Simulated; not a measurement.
Geometry relaxation, with input and output: C$_{3}$H$_{9}$ClSi

The run: geometry relaxation of C$_{3}$H$_{9}$ClSi, SMILES C[Si](C)(C)Cl. Method and program: HF/STO-3G, RHF.

The geometry comes from this level: PBE0-D4/def2-TZVP. Figures and captions count atoms from 1; the log counts them from 0 in places.

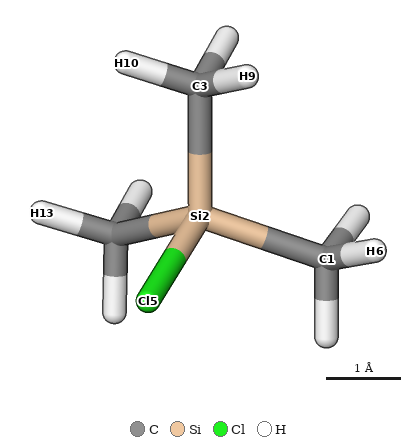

The starting structure (stick view, seen at a tilt; atoms are numbered from 1 in the order of the input). Bond lengths as drawn: Cl–Si 2.08 Å, C–H 1.09 Å and C–Si 1.86 Å.

**Input file**
```yaml
crystal:
  periodic: [false, false, false]
  atoms:
    - {symbol: C, position_ang: [-1.679640, 0.559980, 0.221630]}
    - {symbol: Si, position_ang: [0.108620, 0.309060, -0.233500]}
    - {symbol: C, position_ang: [1.207070, 0.337140, 1.270020]}
    - {symbol: C, position_ang: [0.349340, -1.247580, -1.226910]}
    - {symbol: Cl, position_ang: [0.670330, 1.906760, -1.440460]}
    - {symbol: H, position_ang: [-1.816280, 1.498060, 0.764110]}
    - {symbol: H, position_ang: [-2.029610, -0.257080, 0.859450]}
    - {symbol: H, position_ang: [-2.308980, 0.589150, -0.670580]}
    - {symbol: H, position_ang: [1.092710, 1.274230, 1.819320]}
    - {symbol: H, position_ang: [2.257290, 0.235130, 0.987910]}
    - {symbol: H, position_ang: [0.953250, -0.486500, 1.943870]}
    - {symbol: H, position_ang: [0.068050, -2.124680, -0.636610]}
    - {symbol: H, position_ang: [1.393020, -1.360400, -1.528500]}
    - {symbol: H, position_ang: [-0.265160, -1.233270, -2.129770]}
basis:
  gaussian: {orbitals: STO-3G}
hamiltonian: {xc: hf}
relax: {f_tol: 0.002}
output: {orbitals: {seedname: orbitals}}
```

Launched with:
```bash
dft run input.yaml --threads 1 --pin off --max-ram 3480MiB --events-out events.jsonl --progress --plain --runs-dir runs
```

**What the program printed**
```
The last accepted step is kept in runs//last_step.txt (removed where the run ends without a failure and the disk answers)
Functional definition: HF
  name "HF"
  exchange = exact_x
  correlation = 0
583 factors; integrals over basis functions are off by at most 1.5e-5 eV
mean field evaluation 1: about -23339.7439 eV, gradient 1.6e1 eV
mean field evaluation 2: about -23339.8550 eV, gradient 1.6e1 eV
mean field evaluation 4: about -23341.0970 eV, gradient 6.9e-1 eV
mean field evaluation 8: about -23341.0990 eV, gradient 8.8e-6 eV
mean field -23341.09900544 eV, -857.7695672848 hartree, gradient 1.3e-5 eV, S^2 0.000000; 0 other end points of the search recorded, 0 dependent functions left out
the calculation of the forces begins
reference -23341.09900544 eV, -857.7695672848 hartree; 29, 29 occupied and 13, 13 virtual orbitals, 583 factors
relax step   1: F+E_penalty+E_count = -23341.09900544 eV  Δ(F+E_penalty+E_count) = +0.000e0 eV  max|allowed force component| = 4.852e-1 eV/Å  Δτ_max = 0.0000 Å  (23 SCF iters, accepted)
these checks for a lower state are left out or cut short: starts, cluster_reference, orbital_swaps, neighbouring_geometries, increment
583 factors; integrals over basis functions are off by at most 1.5e-5 eV
mean field evaluation 16: about -23341.1283 eV, gradient 2.6e-5 eV
mean field -23341.12827675 eV, -857.7706429856 hartree, gradient 2.6e-5 eV, S^2 0.000000; 0 other end points of the search recorded, 0 dependent functions left out
the calculation of the forces begins
reference -23341.12827675 eV, -857.7706429856 hartree; 29, 29 occupied and 13, 13 virtual orbitals, 583 factors
relax step   2: F+E_penalty+E_count = -23341.12827675 eV  Δ(F+E_penalty+E_count) = -2.927e-2 eV  max|allowed force component| = 9.941e-2 eV/Å  Δτ_max = 0.0232 Å  (20 SCF iters, accepted)
these checks for a lower state are left out or cut short: starts, cluster_reference, orbital_swaps, neighbouring_geometries, increment
583 factors; integrals over basis functions are off by at most 1.5e-5 eV
mean field -23341.12905573 eV, -857.7706716125 hartree, gradient 2.6e-5 eV, S^2 0.000000; 0 other end points of the search recorded, 0 dependent functions left out
the calculation of the forces begins
reference -23341.12905573 eV, -857.7706716125 hartree; 29, 29 occupied and 13, 13 virtual orbitals, 583 factors
relax step   3: F+E_penalty+E_count = -23341.12905573 eV  Δ(F+E_penalty+E_count) = -7.790e-4 eV  max|allowed force component| = 2.047e-2 eV/Å  Δτ_max = 0.0085 Å  (21 SCF iters, accepted)
these checks for a lower state are left out or cut short: starts, cluster_reference, orbital_swaps, neighbouring_geometries, increment
583 factors; integrals over basis functions are off by at most 1.5e-5 eV
mean field -23341.12907090 eV, -857.7706721701 hartree, gradient 2.6e-5 eV, S^2 0.000000; 0 other end points of the search recorded, 0 dependent functions left out
the calculation of the forces begins
reference -23341.12907090 eV, -857.7706721701 hartree; 29, 29 occupied and 13, 13 virtual orbitals, 583 factors
relax step   4: F+E_penalty+E_count = -23341.12907090 eV  Δ(F+E_penalty+E_count) = -1.517e-5 eV  max|allowed force component| = 8.209e-3 eV/Å  Δτ_max = 0.0018 Å  (21 SCF iters, accepted)
these checks for a lower state are left out or cut short: starts, cluster_reference, orbital_swaps, neighbouring_geometries, increment
583 factors; integrals over basis functions are off by at most 1.5e-5 eV
mean field evaluation 32: about -23341.0230 eV, gradient 8.0e-5 eV
mean field -23341.12907706 eV, -857.7706723965 hartree, gradient 2.6e-5 eV, S^2 0.000000; 0 other end points of the search recorded, 0 dependent functions left out
the calculation of the forces begins
reference -23341.12907706 eV, -857.7706723965 hartree; 29, 29 occupied and 13, 13 virtual orbitals, 583 factors
relax step   5: F+E_penalty+E_count = -23341.12907706 eV  Δ(F+E_penalty+E_count) = -6.160e-6 eV  max|allowed force component| = 9.178e-4 eV/Å  Δτ_max = 0.0005 Å  (21 SCF iters, accepted)
```

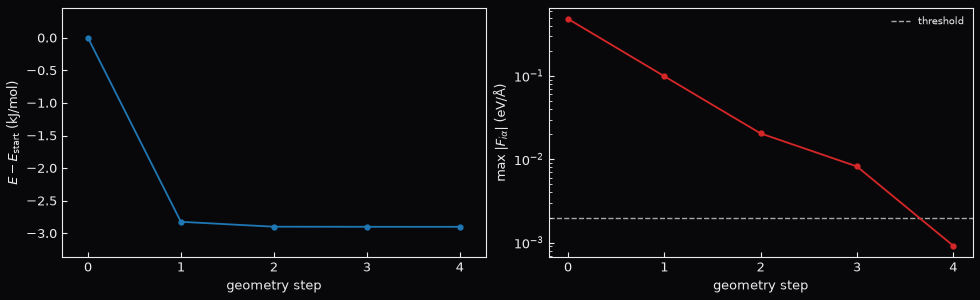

Progress of the relaxation, step by step (the first geometry is step 0 here and step 1 in the log).

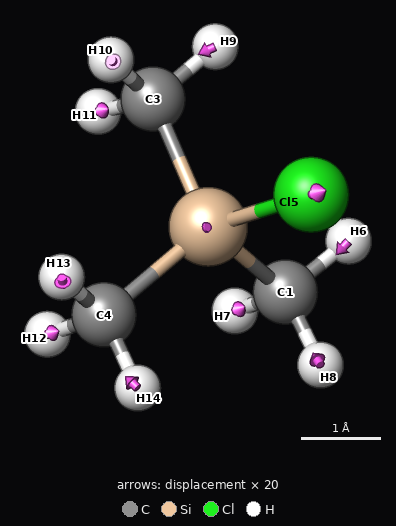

The starting structure with the displacements as pink arrows, magnified 20 times (ball-and-stick view, seen at a tilt). The two geometries are laid on each other by the best rigid fit. The largest move after the best rigid fit is that of Cl5, 0.016 Å. By element the largest moves are Cl 0.016 Å, H 0.012 Å, Si 0.005 Å, C 0.002 Å. Among the contacts that change: Si2–Cl5 2.080 → 2.101 Å, C1–H6 1.092 → 1.082 Å. The energy falls by 2.90 kJ/mol in 4 geometry steps. Largest force component: 0.49 eV/Å at the start, 0.00092 eV/Å at the end. (Atoms are counted from 1 in the order of the input.)

```
583 factors; integrals over basis functions are off by at most 1.5e-5 eV
mean field -23341.12907706 eV, -857.7706723965 hartree, gradient 2.6e-5 eV, S^2 0.000000; 1 other end points of the search recorded, 0 dependent functions left out
the calculation of the forces begins
reference -23341.12907706 eV, -857.7706723965 hartree; 29, 29 occupied and 13, 13 virtual orbitals, 583 factors
Total energy: -23341.12907706 eV, -857.7706723965 hartree
Atom 0 at    -1.677377     0.559046     0.221455 Å, force     0.000918    -0.000081    -0.000253 eV/Å
Atom 1 at     0.107200     0.304937    -0.230360 Å, force    -0.000030    -0.000094     0.000075 eV/Å
Atom 2 at     1.205416     0.336524     1.268421 Å, force    -0.000534     0.000017    -0.000791 eV/Å
Atom 3 at     0.348762    -1.246028    -1.225135 Å, force    -0.000115     0.000825     0.000464 eV/Å
Atom 4 at     0.674565     1.918853    -1.449560 Å, force    -0.000131    -0.000370     0.000282 eV/Å
Atom 5 at    -1.818497     1.486683     0.760123 Å, force    -0.000221     0.000029     0.000006 eV/Å
Atom 6 at    -2.025862    -0.248440     0.853183 Å, force    -0.000053     0.000031     0.000029 eV/Å
Atom 7 at    -2.305848     0.586932    -0.658792 Å, force    -0.000205     0.000023     0.000075 eV/Å
Atom 8 at     1.094868     1.262143     1.817600 Å, force     0.000133    -0.000018     0.000173 eV/Å
Atom 9 at     2.247240     0.234750     0.994870 Å, force     0.000113     0.000046     0.000185 eV/Å
Atom 10 at     0.956149    -0.478224     1.936709 Å, force     0.000059    -0.000002     0.000036 eV/Å
Atom 11 at     0.070537    -2.115552    -0.642834 Å, force    -0.000009    -0.000045    -0.000050 eV/Å
Atom 12 at     1.381525    -1.363943    -1.525274 Å, force     0.000006    -0.000190    -0.000112 eV/Å
Atom 13 at    -0.258668    -1.237683    -2.120426 Å, force     0.000071    -0.000172    -0.000119 eV/Å
Dipole moment:    -0.190448    -0.541744     0.409249 e Å
```

**Trajectory as extended XYZ (Å, eV, eV/Å), 5 frames, from step=1 to step=5**
```
14
Properties=species:S:1:pos:R:3:forces:R:3 step=1 energy=-23341.09901
C    -1.6796    0.5600    0.2216   -0.2842   0.0358   0.0747
Si    0.1086    0.3091   -0.2335   -0.1709  -0.4852   0.3668
C     1.2071    0.3371    1.2700    0.1726   0.0007   0.2406
C     0.3493   -1.2476   -1.2269    0.0367  -0.2500  -0.1547
Cl    0.6703    1.9068   -1.4405    0.1384   0.3937  -0.2974
H    -1.8163    1.4981    0.7641    0.0010  -0.4107  -0.2196
H    -2.0296   -0.2571    0.8595    0.1308   0.3938  -0.2944
H    -2.3090    0.5891   -0.6706    0.2179  -0.0110   0.4117
H     1.0927    1.2742    1.8193    0.0832  -0.4174  -0.1890
H     2.2573    0.2351    0.9879   -0.4292   0.0398   0.1767
H     0.9533   -0.4865    1.9439    0.1426   0.3925  -0.2908
H     0.0680   -2.1247   -0.6366    0.1386   0.3864  -0.3007
H     1.3930   -1.3604   -1.5285   -0.4537  -0.0064   0.1055
H    -0.2652   -1.2333   -2.1298    0.2761  -0.0619   0.3705
14
Properties=species:S:1:pos:R:3:forces:R:3 step=2 energy=-23341.12828
C    -1.6786    0.5597    0.2214   -0.0104   0.0114  -0.0037
Si    0.1078    0.3067   -0.2317    0.0152   0.0431  -0.0325
C     1.2064    0.3370    1.2692    0.0118   0.0097   0.0044
C     0.3491   -1.2467   -1.2263    0.0053  -0.0025  -0.0148
Cl    0.6766    1.9246   -1.4539   -0.0350  -0.0994   0.0751
H    -1.8229    1.4866    0.7613    0.0249  -0.0078  -0.0093
H    -2.0274   -0.2480    0.8531    0.0204  -0.0047  -0.0040
H    -2.3100    0.5876   -0.6572    0.0275  -0.0031  -0.0018
H     1.0977    1.2618    1.8211   -0.0141  -0.0049  -0.0234
H     2.2494    0.2345    0.9989   -0.0201   0.0006  -0.0191
H     0.9571   -0.4776    1.9379   -0.0135  -0.0021  -0.0163
H     0.0711   -2.1166   -0.6440   -0.0035   0.0165   0.0130
H     1.3816   -1.3678   -1.5276   -0.0086   0.0220   0.0147
H    -0.2580   -1.2418   -2.1223    0.0001   0.0213   0.0177
14
Properties=species:S:1:pos:R:3:forces:R:3 step=3 energy=-23341.12906
C    -1.6778    0.5593    0.2214    0.0071  -0.0089   0.0032
Si    0.1068    0.3039   -0.2296    0.0072   0.0205  -0.0155
C     1.2058    0.3367    1.2687   -0.0086  -0.0077  -0.0025
C     0.3489   -1.2463   -1.2256   -0.0039   0.0010   0.0111
Cl    0.6743    1.9181   -1.4490   -0.0006  -0.0017   0.0013
H    -1.8187    1.4870    0.7601    0.0007   0.0003   0.0001
H    -2.0263   -0.2482    0.8530   -0.0056   0.0004   0.0017
H    -2.3061    0.5874   -0.6590    0.0005  -0.0001  -0.0006
H     1.0952    1.2625    1.8176   -0.0006   0.0004  -0.0004
H     2.2475    0.2349    0.9949    0.0000  -0.0001  -0.0008
H     0.9565   -0.4779    1.9370    0.0032  -0.0003   0.0048
H     0.0708   -2.1158   -0.6433    0.0006  -0.0051  -0.0028
H     1.3817   -1.3639   -1.5257    0.0004   0.0006   0.0003
H    -0.2586   -1.2377   -2.1208   -0.0004   0.0007   0.0000
14
Properties=species:S:1:pos:R:3:forces:R:3 step=4 energy=-23341.12907
C    -1.6772    0.5589    0.2215    0.0013   0.0035  -0.0027
Si    0.1073    0.3054   -0.2307   -0.0029  -0.0082   0.0062
C     1.2052    0.3364    1.2683    0.0012   0.0035  -0.0027
C     0.3487   -1.2460   -1.2249    0.0012   0.0036  -0.0026
Cl    0.6747    1.9193   -1.4499   -0.0006  -0.0018   0.0014
H    -1.8182    1.4865    0.7602   -0.0024   0.0001   0.0004
H    -2.0256   -0.2487    0.8532    0.0017   0.0006  -0.0009
H    -2.3055    0.5868   -0.6588   -0.0022   0.0004   0.0009
H     1.0946    1.2620    1.8174    0.0016  -0.0002   0.0019
H     2.2470    0.2346    0.9947    0.0012   0.0002   0.0021
H     0.9559   -0.4784    1.9366   -0.0006   0.0007  -0.0018
H     0.0705   -2.1154   -0.6425    0.0000   0.0020   0.0002
H     1.3815   -1.3638   -1.5250    0.0000  -0.0021  -0.0013
H    -0.2588   -1.2375   -2.1201    0.0006  -0.0021  -0.0011
14
Properties=species:S:1:pos:R:3:forces:R:3 step=5 energy=-23341.12908
C    -1.6774    0.5590    0.2215    0.0009  -0.0001  -0.0003
Si    0.1072    0.3049   -0.2304    0.0000  -0.0001   0.0001
C     1.2054    0.3365    1.2684   -0.0005   0.0000  -0.0008
C     0.3488   -1.2460   -1.2251   -0.0001   0.0008   0.0005
Cl    0.6746    1.9189   -1.4496   -0.0001  -0.0004   0.0003
H    -1.8185    1.4867    0.7601   -0.0002   0.0000   0.0000
H    -2.0259   -0.2484    0.8532   -0.0001   0.0000   0.0000
H    -2.3058    0.5869   -0.6588   -0.0002   0.0000   0.0001
H     1.0949    1.2621    1.8176    0.0001   0.0000   0.0002
H     2.2472    0.2347    0.9949    0.0001   0.0000   0.0002
H     0.9561   -0.4782    1.9367    0.0001   0.0000   0.0000
H     0.0705   -2.1156   -0.6428    0.0000   0.0000  -0.0001
H     1.3815   -1.3639   -1.5253    0.0000  -0.0002  -0.0001
H    -0.2587   -1.2377   -2.1204    0.0001  -0.0002  -0.0001
```

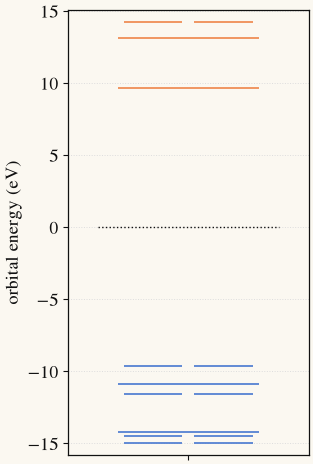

Orbital energies near the frontier; the dotted line parts filled from empty levels, and levels within 0.02 eV of each other stand side by side. Highest filled −9.62 eV, lowest empty 9.63 eV, 19.25 eV apart.

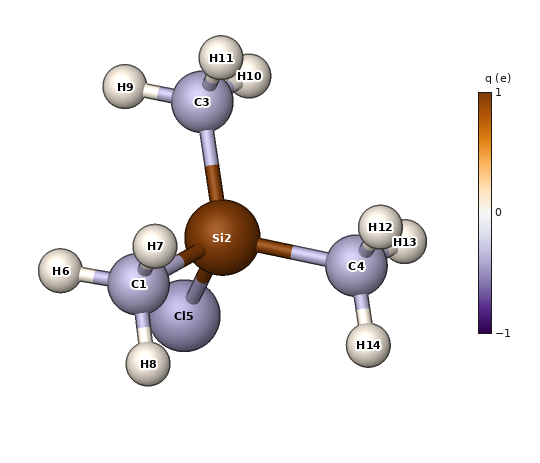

Mulliken charges, as the colour of each atom (ball-and-stick view, seen at a tilt; atoms are numbered from 1 in the order of the input). By element: C −0.38, Si +0.99, Cl −0.43 and H +0.06 to +0.07 e.

**Results in brief**

| quantity | value |
| --- | --- |
| outcome | converged |
| total energy | −857.770672 hartree |
| basis functions | 42 |
| largest force | 0.001 eV/Å |
| SCF solution under orbital rotations | stable |
| HOMO | −9.62 eV |
| LUMO | 9.63 eV |
| dipole moment | 3.39 D |
| hardware | 1 thread of Arm Neoverse V1, 24 GiB of memory available, shared host |
| wall time | 7.2 s |
| peak memory | 0.11 GiB |
